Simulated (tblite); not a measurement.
## Geometry relaxation of Si3Cl6

- system: Si3Cl6 (cyclo-(SiCl2)3)
- method: GFN1-xTB, R-SCC (tblite 0.8.0)

The geometry comes from this level: GFN2-xTB.

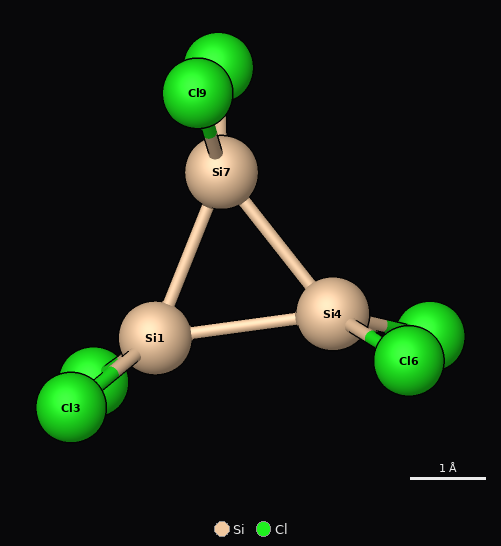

**Figure 1.** The starting structure (ball-and-stick view, seen on its broad side; atoms are numbered from 1 in the order of the input). Bond lengths as drawn: Cl–Si 2.04 Å and Si–Si 2.42 Å.

### Input (xtb_job.py)
```python
import json
import numpy as np
from tblite.interface import Calculator
from rdkit import Chem
from scipy.optimize import minimize

mol = Chem.MolFromMolFile("molecule.sdf", removeHs=False, sanitize=False)
symbols = [a.GetSymbol() for a in mol.GetAtoms()]
numbers = np.array([a.GetAtomicNum() for a in mol.GetAtoms()])
positions = mol.GetConformer().GetPositions() / 0.529177210903

tb = Calculator("GFN1-xTB", numbers, positions, charge=0, uhf=0)
tb.set("verbosity", 0)
tb.set("max-iter", 500)
tb.set("temperature", 1000 * 3.166811563e-6)  # kB T in hartree
tb.set("accuracy", 0.1)
last, frames, energies, grads = [None], [], [], []

def fun(x):
    tb.update(x.reshape(-1, 3))
    last[0] = tb.singlepoint(last[0])
    return float(last[0].get('energy')), last[0].get('gradient').ravel()

def show(x):
    e, g = fun(x)
    frames.append(x.reshape(-1, 3).tolist())
    energies.append(e)
    grads.append(g.reshape(-1, 3).tolist())
    print(f"{len(energies) - 1:4d} {e:16.9f} {np.abs(g).max():12.3e} {np.linalg.norm(g):12.3e}")

print("step      energy/Eh       max grad     grad norm")
show(positions.ravel())
opt = minimize(fun, positions.ravel(), jac=True, method="CG", callback=show, options={"gtol": 0.0003, "maxiter": 500})
print("converged:", opt.success, "-", opt.message)
fun(opt.x)
res = last[0]
final = opt.x.reshape(-1, 3)
print("final geometry (angstrom)")
for s, p in zip(symbols, final * 0.529177210903):
    print(f"{s:<2} {p[0]:12.6f} {p[1]:12.6f} {p[2]:12.6f}")
print(f"total energy: {res.get('energy') * 2625.4996:.8f} kJ/mol")
eps = np.atleast_2d(res.get("orbital-energies")) * 27.211386
occ = np.atleast_2d(res.get("orbital-occupations"))
filled = occ.sum(axis=0) if eps.shape[0] == 1 else occ[0]
homo = np.nonzero(filled > 0.5)[0].max()
print("  MO   occupation   energy/eV")
for i in range(max(0, homo - 4), min(eps.shape[1], homo + 5)):
    print(f"{i + 1:4d} {filled[i]:10.4f} {eps[0, i]:12.4f}")
mu = res.get("dipole") * 2.541746
print(f"dipole: {np.linalg.norm(mu):.4f} D, components " + " ".join(f"{c:.4f}" for c in mu))
q = res.get("charges")
print("Charges:", " ".join(f"{s}{i + 1}={c:+.4f}" for i, (s, c) in enumerate(zip(symbols, q))))
out = {k: np.asarray(res.get(k)).tolist() for k in ("energy", "gradient", "charges", "dipole", "orbital-energies", "orbital-occupations")}
out.update(symbols=symbols, positions=(positions * 0.529177210903).tolist(), final=final.tolist(), frames=frames, step_energies=energies, grads=grads, success=bool(opt.success))
json.dump(out, open("results.json", "w"))
```

### File molecule.sdf
```

     RDKit          3D

  9  9  0  0  0  0  0  0  0  0999 V2000
    0.6391   -0.1827    1.2311 Si  0  0  0  0  0  4  0  0  0  0  0  0
    1.4178    1.2483    2.4554 Cl  0  0  0  0  0  0  0  0  0  0  0  0
    1.0109   -1.9246    2.2202 Cl  0  0  0  0  0  0  0  0  0  0  0  0
   -1.3862    0.1863   -0.0487 Si  0  0  0  0  0  4  0  0  0  0  0  0
   -2.4229    1.9390    0.0328 Cl  0  0  0  0  0  0  0  0  0  0  0  0
   -2.8408   -1.2304   -0.2237 Cl  0  0  0  0  0  0  0  0  0  0  0  0
    0.7467   -0.0050   -1.1805 Si  0  0  0  0  0  4  0  0  0  0  0  0
    1.6327    1.5694   -2.1224 Cl  0  0  0  0  0  0  0  0  0  0  0  0
    1.2027   -1.6003   -2.3643 Cl  0  0  0  0  0  0  0  0  0  0  0  0
  2  1  1  0
  3  1  1  0
  4  1  1  0
  5  4  1  0
  6  4  1  0
  7  4  1  0
  7  1  1  0
  8  7  1  0
  9  7  1  0
M  END
$$$$
```

Command:
```bash
python xtb_job.py
```

### The program's output
```
step      energy/Eh       max grad     grad norm
   0    -31.447033645    6.688e-03    1.620e-02
   1    -31.447743027    6.010e-03    1.234e-02
   2    -31.448130043    2.234e-03    5.524e-03
   3    -31.448308124    2.264e-03    6.535e-03
   4    -31.448513616    3.108e-03    5.536e-03
   5    -31.448577891    7.120e-04    1.745e-03
   6    -31.448584789    3.060e-04    6.860e-04
   7    -31.448586014    1.704e-04    4.995e-04
converged: True - Optimization terminated successfully.
final geometry (angstrom)
Si     0.638500    -0.181142     1.232903
Cl     1.402348     1.303856     2.419893
Cl     0.981596    -1.967663     2.175344
Si    -1.387166     0.186537    -0.049362
Cl    -2.369425     1.982303     0.040262
Cl    -2.800199    -1.286603    -0.224861
Si     0.747786    -0.006482    -1.183284
Cl     1.614414     1.618948    -2.080186
Cl     1.172145    -1.649753    -2.330809
total energy: -82568.25000017 kJ/mol
  MO   occupation   energy/eV
  23     2.0000     -12.6008
  24     2.0000     -12.6005
  25     2.0000     -12.5587
  26     2.0000     -10.1418
  27     2.0000     -10.1414
  28     0.0000      -7.0399
  29     0.0000      -5.8917
  30     0.0000      -4.7922
  31     0.0000      -4.7880
dipole: 0.0053 D, components -0.0038 -0.0036 0.0003
Charges: Si1=+0.2673 Cl2=-0.1338 Cl3=-0.1336 Si4=+0.2673 Cl5=-0.1336 Cl6=-0.1337 Si7=+0.2673 Cl8=-0.1336 Cl9=-0.1337
```

### Trajectory as extended XYZ (Å, eV, eV/Å), 8 frames, from step=0 to step=7
```
9
Properties=species:S:1:pos:R:3:forces:R:3 step=0 energy=-855.71738
Si    0.6391   -0.1827    1.2311   -0.0234   0.0131  -0.0146
Cl    1.4178    1.2483    2.4554    0.0618   0.3277   0.0627
Cl    1.0109   -1.9246    2.2202   -0.0232  -0.3439   0.0143
Si   -1.3862    0.1863   -0.0487    0.0272  -0.0044   0.0034
Cl   -2.4229    1.9390    0.0328    0.0053   0.3361   0.0282
Cl   -2.8408   -1.2304   -0.2237   -0.0810  -0.3256  -0.0271
Si    0.7467   -0.0050   -1.1805   -0.0142  -0.0113   0.0046
Cl    1.6327    1.5694   -2.1224    0.0704   0.3372  -0.0127
Cl    1.2027   -1.6003   -2.3643   -0.0229  -0.3289  -0.0589
9
Properties=species:S:1:pos:R:3:forces:R:3 step=1 energy=-855.73668
Si    0.6379   -0.1820    1.2304    0.1395  -0.0421   0.2784
Cl    1.4210    1.2652    2.4586   -0.0488   0.0732  -0.1005
Cl    1.0097   -1.9423    2.2209   -0.0660  -0.0365  -0.1148
Si   -1.3848    0.1861   -0.0485   -0.3090   0.0425  -0.0131
Cl   -2.4226    1.9563    0.0343    0.1316   0.0385   0.0119
Cl   -2.8450   -1.2471   -0.2251    0.1167  -0.0729   0.0017
Si    0.7460   -0.0056   -1.1803    0.1645   0.0047  -0.2629
Cl    1.6363    1.5868   -2.1231   -0.0585   0.0559   0.1078
Cl    1.2015   -1.6172   -2.3673   -0.0699  -0.0632   0.0915
9
Properties=species:S:1:pos:R:3:forces:R:3 step=2 energy=-855.74721
Si    0.6442   -0.1838    1.2437   -0.0515   0.0149  -0.1042
Cl    1.4201    1.2766    2.4552   -0.0234   0.0583  -0.0491
Cl    1.0059   -1.9523    2.2156   -0.0381  -0.0389  -0.0604
Si   -1.3994    0.1881   -0.0491    0.1148  -0.0151   0.0012
Cl   -2.4160    1.9663    0.0355    0.0700   0.0426   0.0090
Cl   -2.8411   -1.2586   -0.2257    0.0567  -0.0601  -0.0002
Si    0.7538   -0.0056   -1.1931   -0.0620   0.0017   0.1026
Cl    1.6351    1.5976   -2.1180   -0.0279   0.0487   0.0564
Cl    1.1975   -1.6282   -2.3642   -0.0387  -0.0521   0.0448
9
Properties=species:S:1:pos:R:3:forces:R:3 step=3 energy=-855.75206
Si    0.6429   -0.1834    1.2415    0.0092   0.0057   0.0141
Cl    1.4165    1.2926    2.4465   -0.0613  -0.0689  -0.0998
Cl    0.9983   -1.9648    2.2042   -0.0401   0.0909  -0.0864
Si   -1.3968    0.1878   -0.0494   -0.0180   0.0017   0.0002
Cl   -2.4024    1.9791    0.0376    0.0949  -0.0924  -0.0009
Cl   -2.8313   -1.2747   -0.2261    0.1164   0.0644   0.0113
Si    0.7523   -0.0054   -1.1907    0.0167  -0.0139  -0.0252
Cl    1.6308    1.6119   -2.1073   -0.0691  -0.0809   0.0837
Cl    1.1897   -1.6431   -2.3564   -0.0487   0.0933   0.1030
9
Properties=species:S:1:pos:R:3:forces:R:3 step=4 energy=-855.75765
Si    0.6424   -0.1823    1.2405   -0.0719   0.0155  -0.1414
Cl    1.4066    1.3028    2.4274   -0.0033  -0.0131  -0.0017
Cl    0.9862   -1.9692    2.1833   -0.0023   0.0195  -0.0036
Si   -1.3958    0.1877   -0.0497    0.1598  -0.0202   0.0057
Cl   -2.3784    1.9837    0.0397    0.0016  -0.0173  -0.0009
Cl   -2.8093   -1.2855   -0.2255    0.0051   0.0150   0.0025
Si    0.7524   -0.0066   -1.1906   -0.0882   0.0119   0.1421
Cl    1.6193    1.6192   -2.0875   -0.0048  -0.0171   0.0013
Cl    1.1766   -1.6497   -2.3378    0.0040   0.0058  -0.0040
9
Properties=species:S:1:pos:R:3:forces:R:3 step=5 energy=-855.75940
Si    0.6391   -0.1813    1.2340    0.0055  -0.0033   0.0103
Cl    1.4033    1.3055    2.4211   -0.0098  -0.0316  -0.0116
Cl    0.9822   -1.9697    2.1764   -0.0030   0.0364  -0.0085
Si   -1.3885    0.1867   -0.0495   -0.0103   0.0012   0.0006
Cl   -2.3706    1.9845    0.0403    0.0071  -0.0366  -0.0025
Cl   -2.8019   -1.2884   -0.2252    0.0166   0.0335   0.0042
Si    0.7485   -0.0065   -1.1843    0.0041   0.0025  -0.0078
Cl    1.6154    1.6208   -2.0811   -0.0105  -0.0329   0.0058
Cl    1.1725   -1.6516   -2.3319    0.0003   0.0308   0.0094
9
Properties=species:S:1:pos:R:3:forces:R:3 step=6 energy=-855.75959
Si    0.6389   -0.1813    1.2336   -0.0067   0.0038  -0.0132
Cl    1.4024    1.3044    2.4197    0.0022  -0.0069   0.0067
Cl    0.9815   -1.9681    2.1751    0.0029   0.0032   0.0079
Si   -1.3880    0.1867   -0.0495    0.0157  -0.0023   0.0021
Cl   -2.3692    1.9828    0.0403   -0.0086  -0.0051  -0.0009
Cl   -2.8001   -1.2871   -0.2250   -0.0067   0.0072   0.0010
Si    0.7482   -0.0064   -1.1838   -0.0073  -0.0026   0.0097
Cl    1.6144    1.6194   -2.0799    0.0034  -0.0052  -0.0081
Cl    1.1720   -1.6503   -2.3307    0.0052   0.0080  -0.0052
9
Properties=species:S:1:pos:R:3:forces:R:3 step=7 energy=-855.75962
Si    0.6385   -0.1811    1.2329    0.0050  -0.0018   0.0081
Cl    1.4023    1.3039    2.4199    0.0009  -0.0067   0.0042
Cl    0.9816   -1.9677    2.1753    0.0011   0.0061   0.0042
Si   -1.3872    0.1865   -0.0494   -0.0088   0.0013   0.0002
Cl   -2.3694    1.9823    0.0403   -0.0053  -0.0064  -0.0008
Cl   -2.8002   -1.2866   -0.2249   -0.0034   0.0073   0.0013
Si    0.7478   -0.0065   -1.1833    0.0048   0.0014  -0.0078
Cl    1.6144    1.6189   -2.0802    0.0011  -0.0068  -0.0050
Cl    1.1722   -1.6498   -2.3308    0.0044   0.0056  -0.0046
```

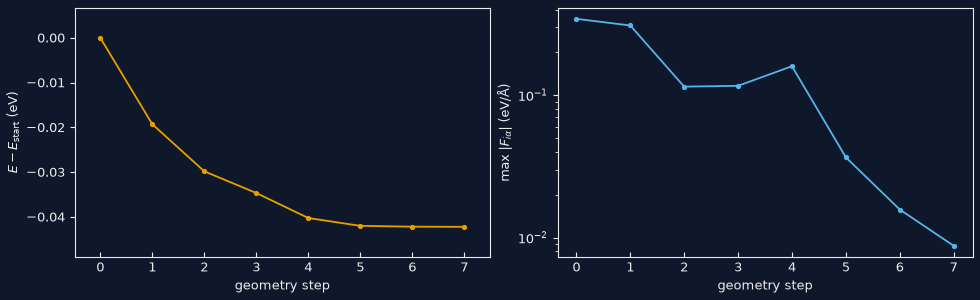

**Figure 2.** Progress of the relaxation, step by step (steps are counted from 0).

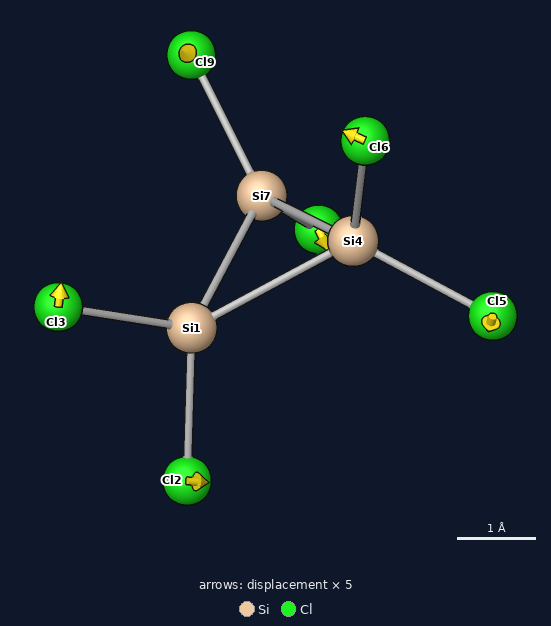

**Figure 3.** The starting structure with the displacements as yellow arrows, magnified 5 times (ball-and-stick view, seen at a tilt). The two geometries are laid on each other by the best rigid fit. The energy falls by 0.042 eV in 7 geometry steps. The largest force component goes from 0.34 to 0.0088 eV/Å. The largest moves after the best rigid fit, 0.069 Å, are those of Cl5 and Cl6. Largest moves by element: Cl 0.069 Å, Si 0.003 Å. Among the contacts that change: Si1–Cl2 2.038 → 2.049 Å, Si1–Si7 2.421 → 2.425 Å. Among the angles that change: Cl2–Si1–Cl3 103.8° → 107.6°. (Atoms are counted from 1 in the order of the input.)

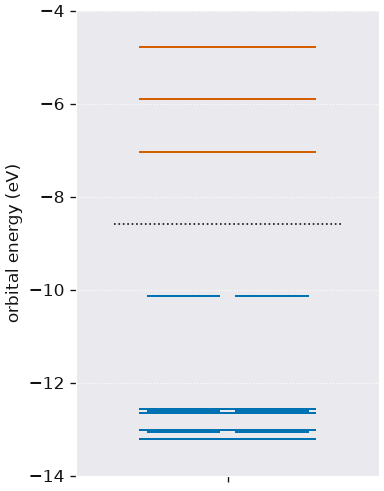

**Figure 4.** Orbital energies near the frontier; the dotted line parts filled from empty levels, and levels within 0.02 eV of each other stand side by side. Highest filled −10.14 eV, lowest empty −7.04 eV, 3.10 eV apart.

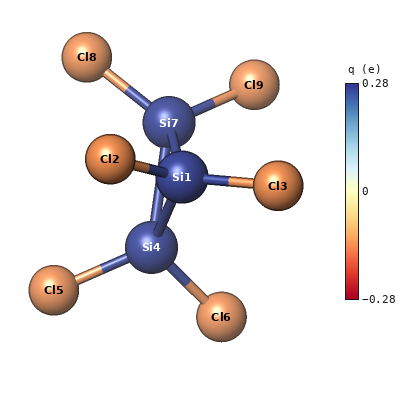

**Figure 5.** Mulliken charges, as the colour of each atom (ball-and-stick view, seen at an oblique angle; atoms are numbered from 1 in the order of the input). By element: Si +0.27 and Cl −0.13 e.

### Key numbers

- outcome: converged
- total energy: −31.448586 hartree
- basis functions: 81
- largest force: 0.010 eV/Å
- HOMO: −10.14 eV
- LUMO: −7.04 eV
- dipole moment: 0.01 D
- hardware: 1 thread of Intel Xeon (Granite Rapids), 96 GiB of memory available, shared host
- wall time: 1.2 s
- peak memory: 0.12 GiB

### Notes

Settings chosen away from the usual ones: accuracy; etemp; max_iter.
